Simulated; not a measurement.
## Electronic structure of C$_{2}$F$_{2}$N$_{2}$O$_{2}$Si (SMILES O=C=N[Si](F)(F)N=C=O) in real space

```xyz
9

O    -3.6036   -0.5927   -0.8066
C    -2.4971   -0.3506   -0.5654
N    -1.3474   -0.1432   -0.3062
Si    0.1063    0.6489   -0.0835
F     0.5401    1.3577   -1.4178
F    -0.0550    1.7652    1.0112
N     1.2784   -0.4442    0.3873
C     2.3325   -0.9025    0.7199
O     3.3343   -1.3849    1.0440
```

Geometry: PBE0-D4/def2-TZVP.

Method: RKS PBE0-D4/def2-TZVPP.

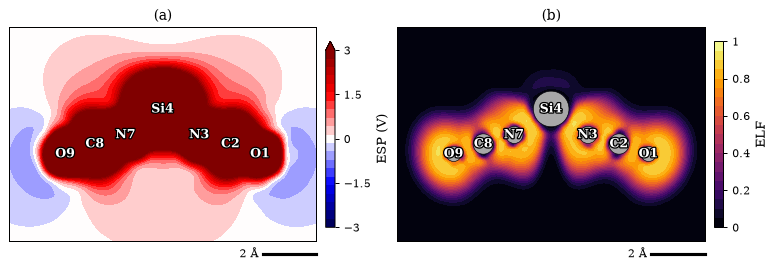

Figure 1. (a) molecular electrostatic potential; (b) ELF on the plane of atoms Si4, N7 and C8. Grey discs cover the atomic cores in the ELF map.

Question: Describe what can be read from this map.

Answer:
- The section cuts through O, C, N and Si sites.
- C–O (1.16 Å): the ELF peaks at about 0.85 between the atoms (a short, multiple covalent bond).
- C–N (1.20 Å): the ELF peaks at about 0.85 between the atoms: a short, multiple covalent bond.
- Si–N (1.67 Å): the ELF peaks at about 0.90 between the atoms, as expected for a polar covalent bond.
- The ELF also peaks beside O1, O9 and N3, away from the bonds: lone-pair regions.
- In this plane, outside the dense part of the molecule, the potential is most negative (−0.7 V) near O1 and O9.

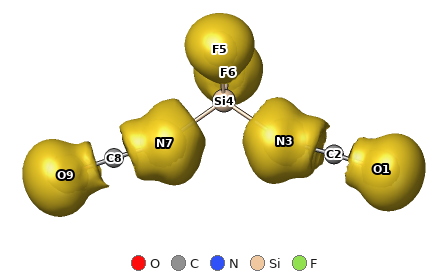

Figure 2. Isosurface of the ELF at 0.75 (yellow), seen at a tilt. Core shells and regions of very low density are left out.

Question: Where are the electrons localised?

Answer: The surface consists of two regions on N in which the atom's valence shell and bonds are merged, two regions on O in which the atom's valence shell and bonds are merged and two regions wrapped around F (its lone pairs, merged into a ring or cap).

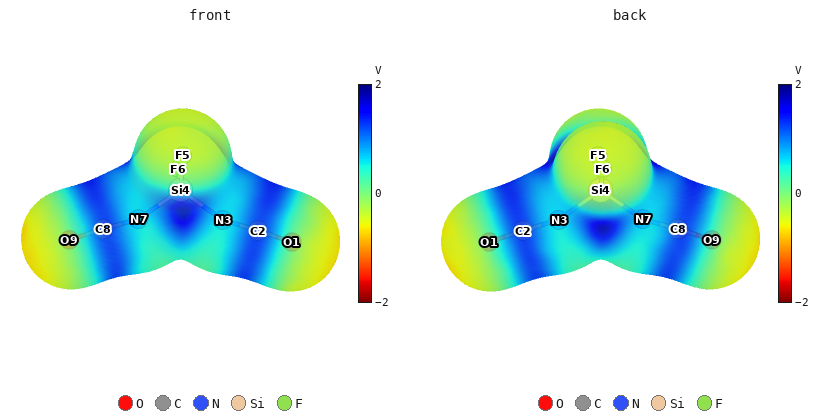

Figure 3. The electrostatic potential painted on the density surface at 0.002 e/bohr³, seen from the front and from behind; red is negative and blue positive.

Question: Where is the surface potential most negative and most positive?

Answer: The most negative region (about −0.7 V, or −16 kcal/mol for a unit charge) lies over O1 and O9, the most positive (about +1.8 V, or +42 kcal/mol for a unit charge) over Si4.

Run time: the PBE0-D4/def2-TZVPP single point behind this (9 atoms in its input) took 4.2 s on 4 threads of AMD EPYC 7R43. Launch command: `dft run in.yaml --threads 4 --pin off --events-out ev --progress --plain --max-ram 11315MiB`. The host was shared with other jobs. The program was a development build.
